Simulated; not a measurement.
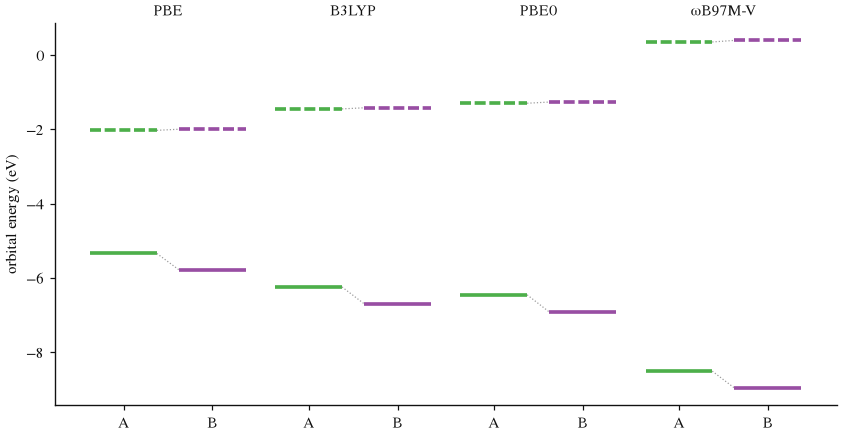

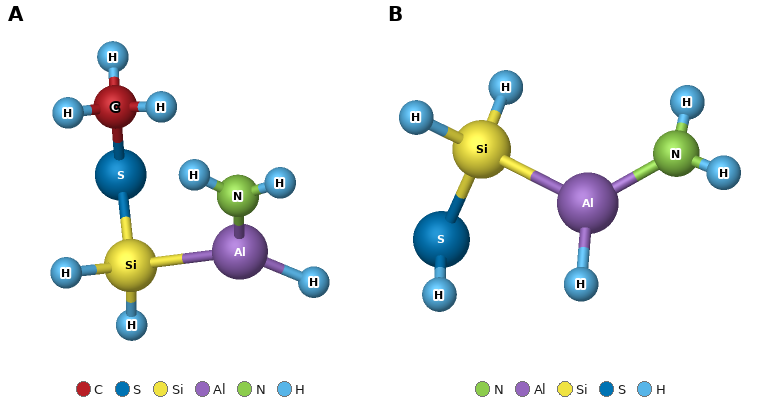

One change: A, CH₈AlNSSi (SMILES CS[SiH2][AlH][NH2]), becomes B, AlSiNH₆S (SMILES [NH2][AlH][SiH2]S). CH₃ on S is replaced by H. HOMO (solid) and LUMO (dashed) computed in def2-TZVPP at PBE0-D4/def2-TZVP geometries, both minima by their frequencies, gas phase. Empty levels above zero depend strongly on the basis.

### What does the change do to HOMO and LUMO?

PBE: the HOMO falls by 0.44 eV, the LUMO rises by 0.03 eV, and the separation goes from 3.31 to 3.79 eV. B3LYP: the HOMO falls by 0.45 eV, the LUMO rises by 0.03 eV, and the separation goes from 4.79 to 5.28 eV. PBE0: the HOMO falls by 0.46 eV, the LUMO rises by 0.03 eV, and the separation goes from 5.16 to 5.65 eV. ωB97M-V: the HOMO falls by 0.45 eV, the LUMO rises by 0.04 eV, and the separation goes from 8.86 to 9.36 eV.

### Do the functionals agree on the effect?

They agree on the direction for both levels; the HOMO shift lies between −0.46 and −0.44 eV and the LUMO shift between 0.03 and 0.04 eV, while the separations themselves differ by up to 5.6 eV between functionals.

Note: one conformer of each flexible molecule.
